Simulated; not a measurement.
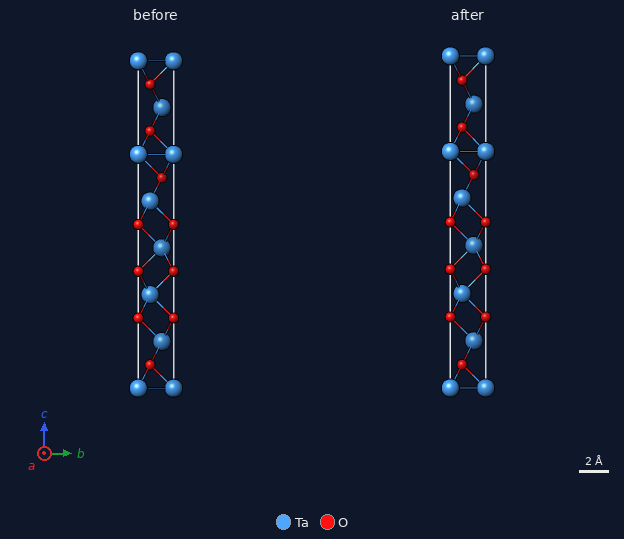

The structure of solid TaO (a generated structure, set up in P-3m1) before (left) and after (right) a relaxation, at one scale.

A ball-and-stick model of the cell of the calculation, seen along the a axis.

Case: stacking ABCBCAB.

Method: DFT PBE, scalar-relativistic, plane waves, PAW. Set-up: plane-wave cutoff 420 eV; k-point mesh 15 × 15 × 2; occupations gaussian; smearing width 0.1 eV; no spin polarisation; cell and atoms relaxed; force threshold 0.01 eV/Å; at most 45 steps.

What changed between the two?

The run was cut off at its time limit before the relaxation converged, so the last structure is only a point on the way. The largest moves relative to the cell, 0.041 Å, are those of Ta atoms. By element the largest moves are Ta 0.041 Å, O 0.029 Å. The drawn cell changes as follows: a = b 2.827 → 2.834 Å (+0.2 %), c 22.743 → 23.064 Å (+1.4 %); the volume changes by +1.9 %. Near-neighbour distances that change, for instance: O–Ta 2.303 → 2.356 Å, O–Ta 2.303 → 2.327 Å, O–Ta 2.303 → 2.294 Å, Ta–Ta 2.827 → 2.834 Å. The space group stays P-3m1 (No. 164). The energy falls by 83.4 meV per cell of the calculation in 5 geometry steps. The largest force component goes from 0.43 to 0.012 eV/Å. Pressure: 4.46 GPa at the start and 0.01 GPa at the end.

Time and hardware: the PBE cell relaxation behind this (14 atoms in its input) was stopped at its time limit after 4.4 min of wall time on one thread of Intel Xeon Platinum 8488C (Sapphire Rapids), with a peak memory of 0.77 GiB. The command was `dft run input.yaml --threads 1 --pin off --max-ram 2560MiB --backend cpu --events-out ev --progress --plain --runs-dir out`. The host was shared, so the time is rough. The program was a development build.
